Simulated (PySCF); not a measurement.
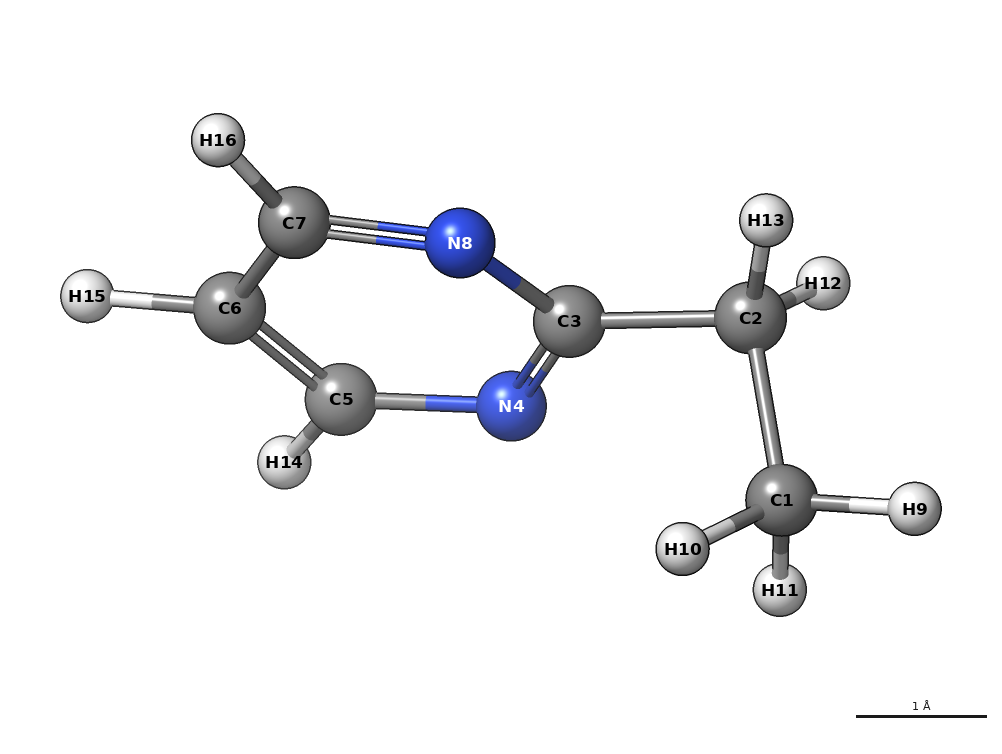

Numbered structure. Geometry: a frame of a GFN2-xTB molecular-dynamics simulation, not a minimum.

### Describe the coordination of atom 1.

C1 has 4 neighbours (C2 at 1.51, H9 at 1.12, H10 at 1.15, H11 at 1.08 Å); the arrangement is tetrahedral.

### What is the geometry at C7?

C7 has 3 neighbours (C6 at 1.39, N8 at 1.31, H16 at 1.09 Å); the arrangement is trigonal planar.

### How are the neighbours of atom 3 arranged?

C3 has 3 neighbours (C2 at 1.46, N4 at 1.32, N8 at 1.37 Å); the arrangement is trigonal planar.

### How are the neighbours of atom 2 arranged?

C2 has 4 neighbours (C1 at 1.51, C3 at 1.46, H12 at 1.09, H13 at 1.11 Å); the arrangement is tetrahedral.

### What is the dihedral angle N8–C3–N4–C5?

5° in size, that is syn (eclipsed).

The PBE0/pcSseg-1 NMR shielding run behind this (16 atoms in its input) took 68 s on one thread (processor not recorded).
